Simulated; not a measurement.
**Single-point calculation, with input and output: Si2NH5Cl2 (charge +1)**

System: Si2NH5Cl2, charge +1, multiplicity 2.
Method: UKS revPBE-d4/pcseg-2.

The geometry comes from this level: PBE0-D4/def2-TZVP.

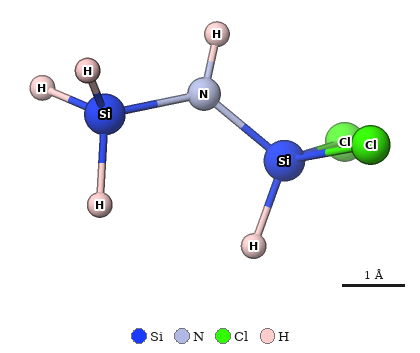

*The structure as given in the input (ball-and-stick view, seen at a tilt).*

Bond lengths as drawn: Cl–Si 2.05 Å, H–N 1.01 Å, H–Si 1.47 to 1.49 Å and N–Si 1.70 to 1.74 Å.

### The input
```yaml
crystal:
  periodic: [true, true, true]
  atoms:
    - {symbol: Si, position_ang: [-0.432643, 1.542715, -0.208233]}
    - {symbol: N, position_ang: [0.595494, 0.163666, 0.025153]}
    - {symbol: Si, position_ang: [0.144941, -1.469159, 0.125151]}
    - {symbol: Cl, position_ang: [1.448910, -2.623765, -0.946914]}
    - {symbol: Cl, position_ang: [0.188259, -2.180232, 2.046223]}
    - {symbol: H, position_ang: [-0.446328, 2.421739, 0.990059]}
    - {symbol: H, position_ang: [-1.797040, 1.019851, -0.460608]}
    - {symbol: H, position_ang: [0.028779, 2.349561, -1.367353]}
    - {symbol: H, position_ang: [1.573581, 0.359590, 0.195084]}
    - {symbol: H, position_ang: [-1.220850, -1.635068, -0.395762]}
basis:
  gaussian: {orbitals: pcseg-2}
total_charge: 1
magnetization: {spin_polarized: true, initial_magnetization: 1}
hamiltonian: {xc: {name: revPBE}, dispersion: d4}
accuracy: high
scf: {lower_state_search: full}
output: {forces: true}
```

Launch command:
```bash
dft run in.yaml --threads 4 --pin off --events-out ev --progress --plain --max-ram 10444MiB
```

### Log
```
Error: YAML parse error: error: line 2 column 3: crystal: missing field `lattice` (a structure is typed as `lattice` and `atoms`, a molecule's as `atoms` in Å alone, or read from a run's directory, `checkpoint`)
 --> <input>:2:3
  |
1 | crystal:
2 |   periodic: [true, true, true]
  |   ^ crystal: missing field `lattice` (a structure is typed as `lattice` and `atoms`, a molecule's as `atoms` in Å alone, or read from a run's directory, `checkpoint`)
3 |   atoms:
4 |     - {symbol: Si, position_ang: [-0.432643, 1.542715, -0.208233]}
  |
```

### What the run reported

```csv
quantity,value
outcome,refused by the program
hardware,"4 threads of Arm Neoverse V1, 23 GiB of memory available, shared host"
```

### Diagnosis

The input was spoiled on purpose: periodic. The program refused the input: “YAML parse error: error: line 2 column 3: crystal: missing field `lattice` (a structure is typed as `lattice` and `atoms`, a molecule's as `atoms` in Å alone, or read from a run's directory, `checkpoint`) --> <input>:2:3 | 1 | crystal: 2 | periodic: [true, true, true] | ^ crystal: missing field `lattice` (a structure …”

Time and hardware: the run behind this (10 atoms in its input) lasted 0.05 s of wall time on 4 threads of Arm Neoverse V1. The machine was shared with other jobs. The program was a development build.
